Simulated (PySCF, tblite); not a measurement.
# C2H8OSi: deprotonation

What do calculations give for the deprotonation of C2H8OSi (`C[SiH](C)O`)?

Computed with tblite 0.8.0 and PySCF 2.14.0 and routines of our own; the level stands in each step. Atoms count from 0.

## 1. The starting structure

12 atoms, charge 0, multiplicity 1; geometry from: start built from the parent or by distance geometry.

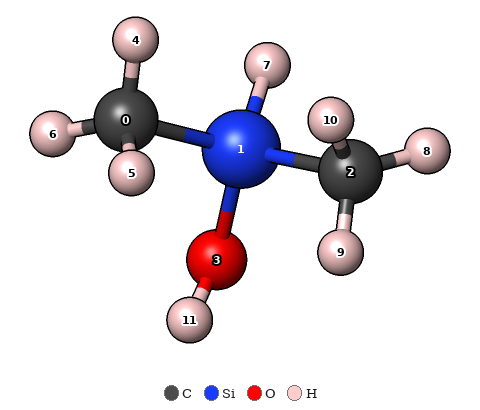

The starting geometry (carbon dark grey, silicon blue, oxygen red, hydrogen pink).

## 2. Optimising the geometry with GFN2-xTB

The job: settings as JSON, then the geometry in Å.

```
{"job": {"kind": "relax", "xc": "GFN2-xTB", "basis": "xTB"}, "charge": 0, "multiplicity": 1}
C     -1.333400     0.739500     0.081000
Si    -0.065700    -0.421800    -0.624800
C      1.568100     0.197000     0.140700
O     -0.425000    -2.005100    -0.107200
H     -1.235500     1.672500    -0.468500
H     -1.036400     0.920800     1.134500
H     -2.342300     0.291200     0.032500
H     -0.007500    -0.391800    -2.061800
H      2.427900    -0.003200    -0.503700
H      1.602600    -0.230100     1.152800
H      1.433900     1.303600     0.272600
H     -0.584200    -2.073900     0.899800
```

Started as:

```
$ OMP_NUM_THREADS=1 python redox_run.py task.json out
```

The driver reads the jobs from task.json and runs them one after another.

The program printed:

```text
step      E/eV     max force
  0    -385.70239    2.435
  1    -385.90259    0.812
  2    -385.96413    0.542
  3    -385.99429    0.614
  4    -386.02534    0.339
  5    -386.03906    0.384
  6    -386.06195    0.369
  7    -386.07850    0.377
  8    -386.09078    0.288
  9    -386.09904    0.294
 10    -386.10647    0.294
 11    -386.11326    0.260
 12    -386.11791    0.157
 13    -386.12053    0.159
 14    -386.12293    0.155
 15    -386.12604    0.235
 16    -386.12932    0.225
 17    -386.13155    0.120
 18    -386.13260    0.077
 19    -386.13328    0.076
 20    -386.13426    0.121
 21    -386.13574    0.152
 22    -386.13749    0.131
 23    -386.13891    0.081
 24    -386.13987    0.083
 25    -386.14072    0.109
 26    -386.14164    0.111
 27    -386.14232    0.072
 28    -386.14260    0.035
 29    -386.14271    0.032
 30    -386.14282    0.040
 31    -386.14306    0.057
 32    -386.14348    0.071
 33    -386.14412    0.066
 34    -386.14482    0.067
 35    -386.14543    0.064
 36    -386.14598    0.088
 37    -386.14651    0.086
 38    -386.14695    0.053
 39    -386.14722    0.042
 40    -386.14744    0.057
 41    -386.14771    0.080
 42    -386.14802    0.079
 43    -386.14828    0.050
 44    -386.14845    0.029
 45    -386.14860    0.040
 46    -386.14882    0.063
 47    -386.14914    0.071
 48    -386.14953    0.061
 49    -386.14998    0.069
 50    -386.15060    0.080
 51    -386.15153    0.146
 52    -386.15303    0.228
 53    -386.15423    0.178
 54    -386.15571    0.053
 55    -386.15602    0.052
 56    -386.15623    0.050
 57    -386.15686    0.049
 58    -386.15725    0.043
 59    -386.15758    0.055
 60    -386.15787    0.052
 61    -386.15813    0.046
 62    -386.15874    0.047
 63    -386.15904    0.024
 64    -386.15921    0.021
 65    -386.15924    0.021
 66    -386.15927    0.021
 67    -386.15934    0.025
 68    -386.15947    0.025
 69    -386.15963    0.028
 70    -386.15975    0.032
 71    -386.15984    0.028
 72    -386.15992    0.018
 73    -386.16001    0.016
 74    -386.16009    0.016
 75    -386.16015    0.022
 76    -386.16021    0.024
 77    -386.16032    0.028
 78    -386.16049    0.036
 79    -386.16071    0.056
 80    -386.16088    0.030
 81    -386.16098    0.026
 82    -386.16103    0.019
 83    -386.16106    0.017
 84    -386.16109    0.013
 85    -386.16112    0.015
 86    -386.16113    0.016
 87    -386.16115    0.012
 88    -386.16116    0.010
```

Hardware: 1 thread of Intel Xeon Platinum 8375C at 2.90GHz, shared host.

Along the way: (not every step is listed)

| step | energy from step 0 (eV) | largest force (eV/Å) |
| --- | --- | --- |
| 0 | 0.0000 | 2.4353 |
| 1 | -0.2002 | 0.8116 |
| 2 | -0.2617 | 0.5418 |
| 3 | -0.2919 | 0.6136 |
| 4 | -0.3230 | 0.3394 |
| 5 | -0.3367 | 0.3845 |
| 6 | -0.3596 | 0.3687 |
| 7 | -0.3761 | 0.3768 |
| 8 | -0.3884 | 0.2884 |
| 15 | -0.4237 | 0.2346 |
| 22 | -0.4351 | 0.1312 |
| 29 | -0.4403 | 0.0316 |
| 36 | -0.4436 | 0.0877 |
| 43 | -0.4459 | 0.0505 |
| 50 | -0.4482 | 0.0804 |
| 57 | -0.4545 | 0.0487 |
| 64 | -0.4568 | 0.0212 |
| 71 | -0.4574 | 0.0281 |
| 78 | -0.4581 | 0.0357 |
| 83 | -0.4587 | 0.0167 |
| 84 | -0.4587 | 0.0134 |
| 85 | -0.4587 | 0.0152 |
| 86 | -0.4587 | 0.0158 |
| 87 | -0.4588 | 0.0122 |
| 88 | -0.4588 | 0.0097 |

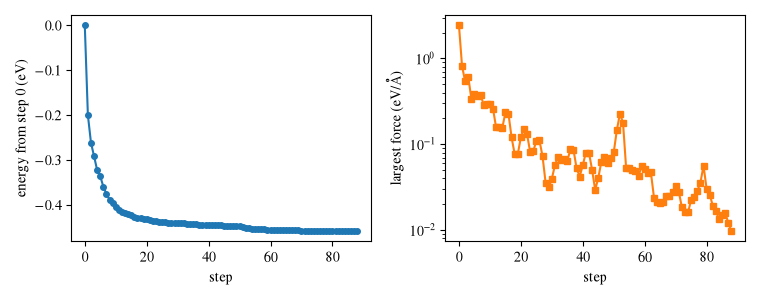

Energy and largest force along the relaxation.

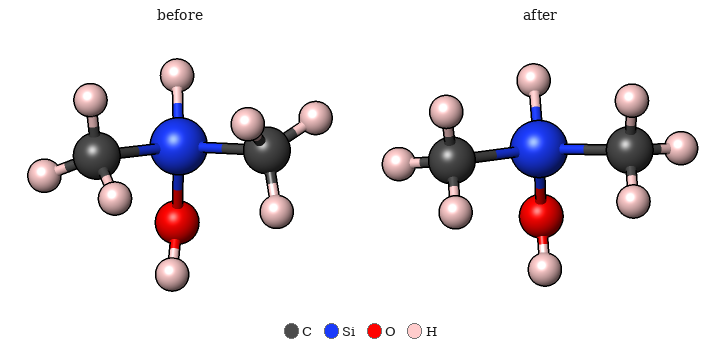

Before and after, at one scale.

Close pairs (by a distance rule), those that changed most:

| bond | before (Å) | after (Å) | change (Å) |
| --- | --- | --- | --- |
| Si1–O3 | 1.704 | 1.634 | -0.070 |
| O3–H11 | 1.022 | 0.953 | -0.068 |
| C0–Si1 | 1.858 | 1.903 | +0.045 |
| C2–H10 | 1.122 | 1.085 | -0.038 |
| C0–H5 | 1.109 | 1.088 | -0.022 |
| Si1–H7 | 1.438 | 1.460 | +0.021 |
| C0–H6 | 1.105 | 1.086 | -0.019 |
| C2–H9 | 1.099 | 1.088 | -0.011 |

The final coordinates are the input of the step that follows.

## 3. Vibrational analysis with GFN2-xTB

The job: settings as JSON, then the geometry in Å.

```
{"job": {"kind": "ir", "xc": "GFN2-xTB", "basis": "xTB"}, "charge": 0, "multiplicity": 1}
C     -1.432871     0.760128     0.154593
Si    -0.069154    -0.363975    -0.551038
C      1.609530     0.215605     0.132709
O     -0.347345    -1.934400    -0.197461
H     -1.317518     1.783915    -0.185851
H     -1.425545     0.778719     1.242079
H     -2.416268     0.421795    -0.158641
H     -0.089154    -0.418912    -2.009786
H      2.407999    -0.449762    -0.181976
H      1.618881     0.244050     1.220004
H      1.858553     1.211772    -0.217563
H     -0.394711    -2.250306     0.700877
```

The program printed:

```text
mode    cm-1     km/mol
  1     100.9      0.18
  2     115.6      0.01
  3     184.3      1.57
  4     192.0     36.15
  5     248.5     66.73
  6     248.6     54.82
  7     617.9     82.74
  8     647.4     10.41
  9     675.9     13.55
 10     748.7     21.55
 11     788.6    206.00
 12     793.9      0.00
 13     820.7     22.52
 14     835.6    235.96
 15     844.2    226.61
 16     909.4    325.11
 17    1381.7     17.35
 18    1383.9     11.05
 19    1490.9      0.13
 20    1495.3      0.42
 21    1495.9      0.00
 22    1500.6      0.29
 23    2284.0    300.54
 24    3019.6      3.33
 25    3023.5     71.80
 26    3042.0     28.23
 27    3044.5     35.41
 28    3055.4      3.16
 29    3058.3     52.04
 30    3669.3      8.91
ZPE 249.523  H(298)-E 271.348  G(298)-E 170.100 kJ/mol  S 339.59 J/(mol K)
```

The strongest bands and the atoms that carry them (share of the mass-weighted mode):

| cm⁻¹ | km/mol | atoms |
| --- | --- | --- |
| 248 | 66.7 | O3 32 %, Si1 21 %, H11 21 %, C0 11 % |
| 618 | 82.7 | H7 83 % |
| 789 | 206.0 | H11 57 %, O3 12 % |
| 836 | 236.0 | H8 21 %, Si1 21 %, H6 21 % |
| 844 | 226.6 | H5 19 %, H9 19 %, H11 11 %, Si1 10 % |
| 909 | 325.1 | Si1 42 %, O3 31 % |
| 2284 | 300.5 | H7 97 % |
| 3024 | 71.8 | H5 50 %, H9 43 % |

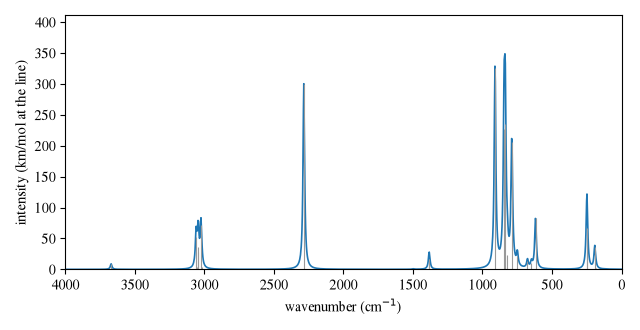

The infrared spectrum from these modes, unscaled. Lines are broadened to a width of 14 cm⁻¹ (Lorentzian).

## 4. Optimising the geometry at PBE0-D3(BJ)/ma-def2-SVP

Settings changed since step 3:

```diff
@@ -1,2 +1,2 @@
-{"job": {"kind": "ir", "xc": "GFN2-xTB", "basis": "xTB"}, "charge": 0, "multiplicity": 1}
+{"job": {"xc": "PBE0", "basis": "ma-def2-SVP", "d3": "d3bj", "grid": 1, "kind": "geom"}, "charge": 0, "multiplicity": 1}
 C     -1.432871     0.760128     0.154593
```

The program printed:

```text
step   0  E = -445.30462621  max force = 0.031488
step   1  E = -445.30827345  max force = 0.002642
step   2  E = -445.30848753  max force = 0.001398
step   3  E = -445.30851590  max force = 0.000706
step   4  E = -445.30852341  max force = 0.000306
optimisation converged
```

It took 23 s on 1 thread of Intel Xeon Platinum 8375C at 2.90GHz, shared host; peak memory 0.46 GiB.

Relaxation path:

| step | energy from step 0 (eV) | largest force component (eV/Å) |
| --- | --- | --- |
| 0 | 0.0000 | 1.6192 |
| 1 | -0.0992 | 0.1359 |
| 2 | -0.1051 | 0.0719 |
| 3 | -0.1058 | 0.0363 |
| 4 | -0.1060 | 0.0157 |

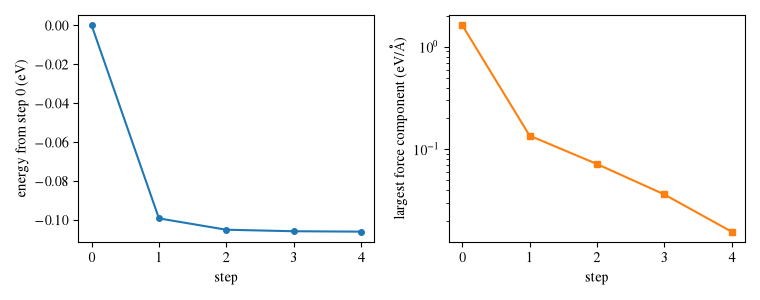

Energy and largest force along the relaxation.

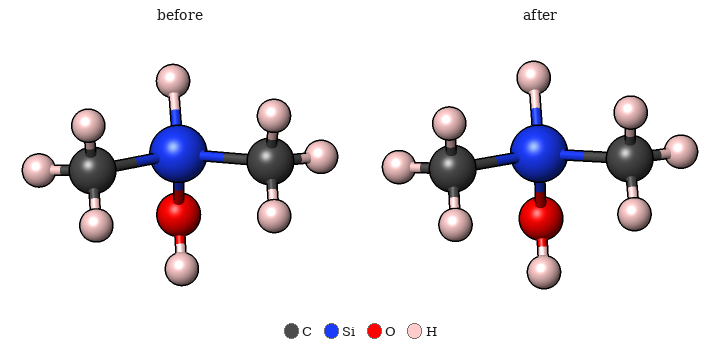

The geometry before (left) and after (right).

Close pairs (by a distance rule), those that changed most:

| bond | before (Å) | after (Å) | change (Å) |
| --- | --- | --- | --- |
| Si1–O3 | 1.634 | 1.683 | +0.050 |
| Si1–H7 | 1.460 | 1.491 | +0.031 |
| Si1–C2 | 1.903 | 1.874 | -0.029 |
| C0–Si1 | 1.903 | 1.875 | -0.028 |
| C2–H10 | 1.085 | 1.102 | +0.017 |
| C0–H4 | 1.085 | 1.102 | +0.017 |
| C2–H8 | 1.086 | 1.101 | +0.015 |
| C0–H6 | 1.086 | 1.101 | +0.015 |

The next job starts from the end point, and lists it.

| at the end point | value |
| --- | --- |
| point group (found at 0.08 Å tolerance) | Cs |
| rotational constants (GHz, main isotopes) | 5.839, 5.472, 3.332 |
| dipole moment (D) | 2.09 |

## 5. Harmonic vibrations (C₂H₈OSi): PBE0-D3(BJ)/ma-def2-SVP

The job: settings as JSON, then the geometry in Å.

```
{"job": {"xc": "PBE0", "basis": "ma-def2-SVP", "d3": "d3bj", "grid": 2, "kind": "hessian"}, "charge": 0, "multiplicity": 1}
C     -1.438394     0.725675     0.130837
Si    -0.062105    -0.364562    -0.526447
C      1.597158     0.230450     0.110518
O     -0.320837    -1.974735    -0.110059
H     -1.305681     1.765883    -0.207836
H     -1.450491     0.734525     1.232906
H     -2.422217     0.377478    -0.218768
H     -0.072640    -0.371409    -2.017223
H      2.411345    -0.421789    -0.240204
H      1.621125     0.245066     1.212324
H      1.806284     1.254033    -0.239857
H     -0.359893    -2.199052     0.822933
```

The program printed:

```text
coarse grid: 9848 points
cycle   1  E = -445.1365763635  dE =  7.680e-02  |g| = 7.237e-01  |ddm| = 3.162e+00
cycle   2  E = -445.0091462828  dE =  1.274e-01  |g| = 1.082e+00  |ddm| = 1.459e+00
cycle   3  E = -445.2430383230  dE = -2.339e-01  |g| = 1.227e-01  |ddm| = 9.090e-01
cycle   4  E = -445.2463059170  dE = -3.268e-03  |g| = 2.946e-02  |ddm| = 1.206e-01
cycle   5  E = -445.2465302577  dE = -2.243e-04  |g| = 4.085e-03  |ddm| = 3.249e-02
cycle   6  E = -445.2465345286  dE = -4.271e-06  |g| = 6.329e-04  |ddm| = 7.257e-03
final grid: 88528 points
cycle   7  E = -445.3085162913  dE = -1.239e-05  |g| = 7.812e-03  |ddm| = 2.509e-02
cycle   8  E = -445.3085033004  dE =  1.299e-05  |g| = 1.108e-02  |ddm| = 1.479e-02
cycle   9  E = -445.3085304917  dE = -2.719e-05  |g| = 1.108e-03  |ddm| = 8.812e-03
cycle  10  E = -445.3085307479  dE = -2.562e-07  |g| = 5.011e-05  |ddm| = 8.371e-04
cycle  11  E = -445.3085307487  dE = -7.782e-10  |g| = 1.955e-05  |ddm| = 1.215e-04
cycle  12  E = -445.3085307488  dE = -1.215e-10  |g| = 2.362e-06  |ddm| = 3.492e-05
cycle  13  E = -445.3085307488  dE = -2.046e-12  |g| = 5.080e-07  |ddm| = 4.667e-06
converged SCF energy = -445.3085307488

mode    cm-1
  1     149.1
  2     171.6
  3     174.0
  4     205.5
  5     262.8
  6     269.1
  7     613.0
  8     641.0
  9     687.8
 10     693.7
 11     772.6
 12     786.3
 13     856.5
 14     862.9
 15     904.3
 16     916.2
 17    1262.2
 18    1266.7
 19    1423.9
 20    1424.6
 21    1432.2
 22    1437.7
 23    2249.2
 24    3051.9
 25    3052.8
 26    3151.6
 27    3153.4
 28    3165.9
 29    3166.2
 30    3945.8
ZPE 252.116  H(298)-E 273.350  G(298)-E 173.750 kJ/mol  S 334.06 J/(mol K)
```

Run time: 4.2 min. Hardware: 1 thread of Intel Xeon Platinum 8375C at 2.90GHz, shared host; peak memory 1.7 GiB.

Zero-point energy 252.12 kJ/mol (xTB gave 249.52).

## 6. Single point (C2H8OSi): wB97X-D3(BJ)/ma-def2-TZVP

Geometry: PBE0-D3(BJ)/ma-def2-SVP.

Settings changed since step 5:

```diff
@@ -1,2 +1,2 @@
-{"job": {"xc": "PBE0", "basis": "ma-def2-SVP", "d3": "d3bj", "grid": 2, "kind": "hessian"}, "charge": 0, "multiplicity": 1}
+{"job": {"kind": "sp", "xc": "wB97X", "basis": "ma-def2-TZVP", "d3": "d3bj", "grid": 2}, "charge": 0, "multiplicity": 1}
 C     -1.438394     0.725675     0.130837
```

The program printed:

```text
coarse grid: 9848 points
cycle   1  E = -445.8950050207  dE =  1.267e-01  |g| = 6.824e-01  |ddm| = 2.267e+00
cycle   2  E = -445.8922537314  dE =  2.751e-03  |g| = 7.447e-01  |ddm| = 7.740e-01
cycle   3  E = -445.9837610128  dE = -9.151e-02  |g| = 5.401e-02  |ddm| = 3.901e-01
cycle   4  E = -445.9843792188  dE = -6.182e-04  |g| = 2.146e-02  |ddm| = 4.926e-02
cycle   5  E = -445.9844934171  dE = -1.142e-04  |g| = 3.801e-03  |ddm| = 1.845e-02
cycle   6  E = -445.9844977848  dE = -4.368e-06  |g| = 6.420e-04  |ddm| = 4.958e-03
final grid: 88528 points
cycle   7  E = -445.9795918135  dE = -3.237e-05  |g| = 3.554e-03  |ddm| = 2.470e-02
cycle   8  E = -445.9795924270  dE = -6.135e-07  |g| = 3.189e-03  |ddm| = 3.758e-03
cycle   9  E = -445.9795942093  dE = -1.782e-06  |g| = 4.498e-04  |ddm| = 1.634e-03
cycle  10  E = -445.9795942425  dE = -3.330e-08  |g| = 1.690e-04  |ddm| = 3.601e-04
cycle  11  E = -445.9795942496  dE = -7.062e-09  |g| = 2.579e-05  |ddm| = 1.576e-04
converged SCF energy = -445.9795942496
```

Wall time 16 s (1 thread of Intel Xeon Platinum 8375C at 2.90GHz, shared host); peak memory 0.68 GiB.

## 7. Geometry optimisation with GFN2-xTB

This step treats C₂H₇OSi−, `C[SiH](C)[O-]`.

The job: settings as JSON, then the geometry in Å.

```
{"job": {"kind": "relax", "xc": "GFN2-xTB", "basis": "xTB"}, "charge": -1, "multiplicity": 1}
C     -1.422200     0.719600     0.125600
Si    -0.072800    -0.355900    -0.549500
C      1.614600     0.222800     0.113700
O     -0.323300    -1.960100    -0.130700
H     -1.308900     1.762000    -0.196500
H     -1.461500     0.732800     1.224100
H     -2.421800     0.383300    -0.229800
H     -0.061200    -0.362400    -2.012200
H      2.420400    -0.428600    -0.241400
H      1.611800     0.242400     1.217600
H      1.799400     1.250100    -0.246700
```

The program printed:

```text
step      E/eV     max force
  0    -377.39543    7.049
  1    -377.94682    1.967
  2    -377.97687    1.039
  3    -377.99994    0.824
  4    -378.03615    0.296
  5    -378.03919    0.262
  6    -378.04598    0.192
  7    -378.04840    0.243
  8    -378.05350    0.226
  9    -378.05611    0.100
 10    -378.05732    0.074
 11    -378.05798    0.090
 12    -378.05887    0.112
 13    -378.05964    0.081
 14    -378.06012    0.050
 15    -378.06041    0.050
 16    -378.06072    0.068
 17    -378.06108    0.068
 18    -378.06136    0.044
 19    -378.06151    0.027
 20    -378.06161    0.030
 21    -378.06171    0.033
 22    -378.06179    0.027
 23    -378.06184    0.018
 24    -378.06187    0.016
 25    -378.06191    0.024
 26    -378.06197    0.031
 27    -378.06206    0.032
 28    -378.06216    0.029
 29    -378.06226    0.034
 30    -378.06238    0.042
 31    -378.06248    0.037
 32    -378.06253    0.021
 33    -378.06254    0.007
```

Along the way: (not every step is listed)

| step | energy from step 0 (eV) | largest force (eV/Å) |
| --- | --- | --- |
| 0 | 0.0000 | 7.0488 |
| 1 | -0.5514 | 1.9670 |
| 2 | -0.5814 | 1.0393 |
| 3 | -0.6045 | 0.8237 |
| 4 | -0.6407 | 0.2963 |
| 5 | -0.6438 | 0.2619 |
| 6 | -0.6506 | 0.1917 |
| 7 | -0.6530 | 0.2431 |
| 8 | -0.6581 | 0.2255 |
| 10 | -0.6619 | 0.0736 |
| 12 | -0.6634 | 0.1120 |
| 14 | -0.6647 | 0.0501 |
| 16 | -0.6653 | 0.0677 |
| 18 | -0.6659 | 0.0440 |
| 20 | -0.6662 | 0.0301 |
| 22 | -0.6664 | 0.0273 |
| 24 | -0.6664 | 0.0158 |
| 26 | -0.6665 | 0.0311 |
| 28 | -0.6667 | 0.0289 |
| 29 | -0.6668 | 0.0336 |
| 30 | -0.6670 | 0.0417 |
| 31 | -0.6671 | 0.0375 |
| 32 | -0.6671 | 0.0206 |
| 33 | -0.6671 | 0.0071 |

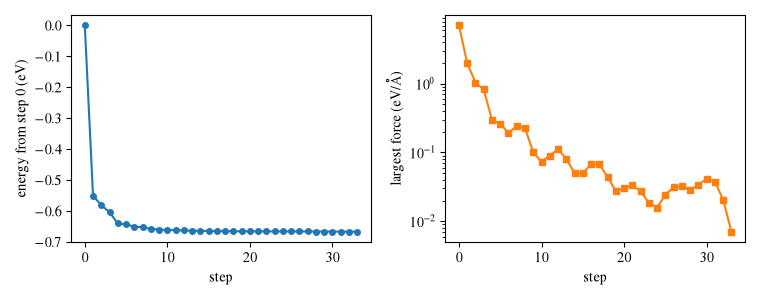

Energy and largest force along the relaxation.

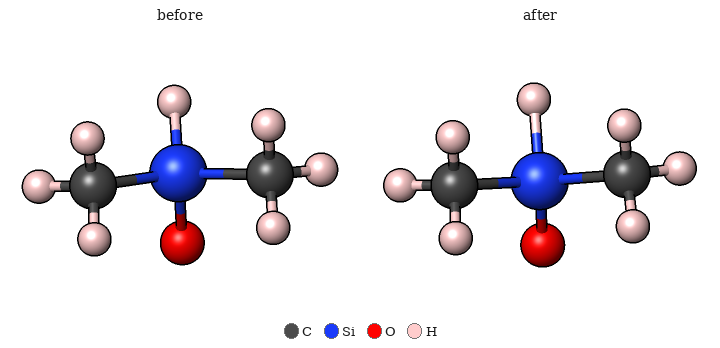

The geometry before (left) and after (right).

Close pairs (by a distance rule), those that changed most:

| bond | before (Å) | after (Å) | change (Å) |
| --- | --- | --- | --- |
| Si1–O3 | 1.677 | 1.537 | -0.139 |
| C0–Si1 | 1.853 | 1.924 | +0.071 |
| Si1–H7 | 1.463 | 1.509 | +0.047 |
| C0–H6 | 1.113 | 1.089 | -0.024 |
| Si1–C2 | 1.903 | 1.925 | +0.022 |
| C2–H10 | 1.104 | 1.089 | -0.015 |
| C2–H9 | 1.104 | 1.089 | -0.015 |
| C0–H5 | 1.099 | 1.089 | -0.010 |

The final coordinates are the input of the step that follows.

## 8. Infrared spectrum with GFN2-xTB

The job: settings as JSON, then the geometry in Å.

```
{"job": {"kind": "ir", "xc": "GFN2-xTB", "basis": "xTB"}, "charge": -1, "multiplicity": 1}
C     -1.401627     0.719185     0.119084
Si    -0.090333    -0.542240    -0.506770
C      1.562245     0.232607     0.104416
O     -0.330213    -2.010321    -0.118325
H     -1.222253     1.737431    -0.223605
H     -1.437686     0.742440     1.207471
H     -2.392187     0.427723    -0.227211
H     -0.048111    -0.237905    -1.984431
H      2.402815    -0.371087    -0.235047
H      1.607257     0.259602     1.192527
H      1.724488     1.248523    -0.253846
```

The program printed:

```text
mode    cm-1     km/mol
  1      96.2      0.01
  2     108.7      0.13
  3     194.0      0.05
  4     263.9     23.40
  5     295.3     33.67
  6     639.3     18.48
  7     673.1     50.28
  8     686.5     75.30
  9     735.6     84.36
 10     781.6      8.80
 11     803.6    149.42
 12     828.2    129.54
 13     832.1    261.83
 14    1258.5    333.93
 15    1373.6      0.05
 16    1376.2      3.84
 17    1538.5      4.60
 18    1541.7      9.09
 19    1548.7      0.28
 20    1554.7     10.94
 21    1831.9    664.20
 22    2977.0     11.57
 23    2982.7     73.57
 24    2984.7    304.40
 25    2990.2    234.75
 26    3001.6    110.15
 27    3003.3     17.80
ZPE 220.718  H(298)-E 240.489  G(298)-E 143.126 kJ/mol  S 326.56 J/(mol K)
```

Hardware: 1 thread of Intel Xeon Platinum 8375C at 2.90GHz, shared host.

Which atoms move in the most intense modes:

| cm⁻¹ | km/mol | atoms |
| --- | --- | --- |
| 804 | 149.4 | H6 18 %, H8 17 %, H9 13 %, H5 12 % |
| 828 | 129.5 | H7 28 %, H4 13 %, H10 13 %, H9 10 % |
| 832 | 261.8 | H7 29 %, H8 14 %, H6 14 %, Si1 12 % |
| 1258 | 333.9 | O3 59 %, Si1 38 % |
| 1832 | 664.2 | H7 97 % |
| 2985 | 304.4 | H4 42 %, H10 30 %, H5 13 % |
| 2990 | 234.8 | H5 26 %, H6 24 %, H9 20 %, H8 17 % |
| 3002 | 110.2 | H8 43 %, H9 21 %, H6 13 %, H10 11 % |

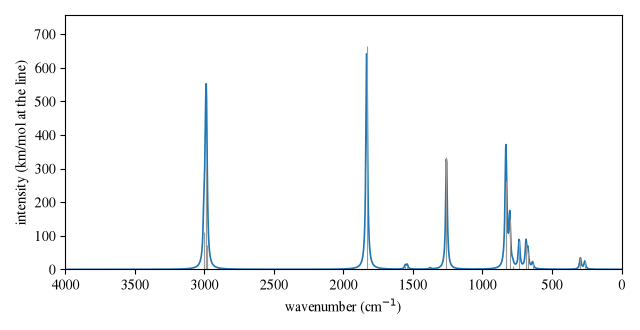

The infrared spectrum from these modes, unscaled. Lines are broadened to a width of 14 cm⁻¹ (Lorentzian).

(Part 1 of 4 ends here.)
